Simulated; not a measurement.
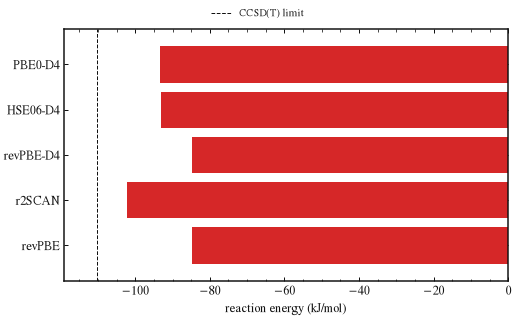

Electronic reaction energy of CH₉BSi₂ (CB([SiH3])[SiH3]) + SiHOBr (O[Si]Br) [singlet] → Si₂H₃OBr ([SiH3]O[Si]Br) [singlet] + CH₇BSi (CB[SiH3]) (SMILES in brackets) at several levels (functionals in def2-TZVPP unless a basis is named), isolated molecules at PBE0-D4 triple-zeta geometries, minima by their frequencies, no zero-point or thermal terms. The line is frozen-core CCSD(T) at the basis limit (MP2 extrapolated from triple and quadruple zeta, plus CCSD(T) less MP2 in a smaller set). No dispersion term is added to r2SCAN and revPBE.

Question: What range do the values span, the line included?

Answer: From −110.3 kJ/mol (CCSD(T) limit) to −84.7 kJ/mol (revPBE-D4).

Question: Give the values.

Answer:
| level | kJ/mol | less CCSD(T) limit |
| --- | --- | --- |
| PBE0-D4 | −93.3 | 17.0 |
| HSE06-D4 | −93.1 | 17.3 |
| revPBE-D4 | −84.7 | 25.6 |
| r2SCAN | −102.2 | 8.1 |
| revPBE | −84.9 | 25.5 |
| CCSD(T) limit | −110.3 | 0.0 |

Known limits of this run: no scalar relativity up to krypton; outer-core shells are correlated without core-valence functions, which makes the correlated values less sure; one conformer of each flexible molecule.
